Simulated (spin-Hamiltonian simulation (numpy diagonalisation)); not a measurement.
# V²⁺: resonance fields against angle

Each point is a computed resonance of V²⁺ at 34 GHz for one direction of the field in the zy plane; larger points absorb more strongly. Spin S = 3/2; g = 1.9782; D = 260 MHz. Nuclei are left out.

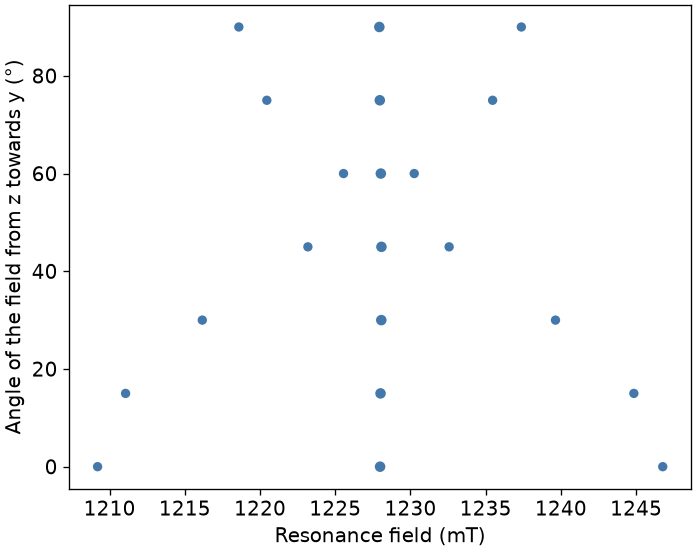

A spin of 3/2 has three allowed transitions in a strong field. With the field along z the lines run from 1209.2 to 1246.8 mT. Among the angles drawn the pattern is narrowest at 60°, near the magic angle of 54.7° at which 3 cos²θ − 1, and with it the first-order shift by D, vanishes.
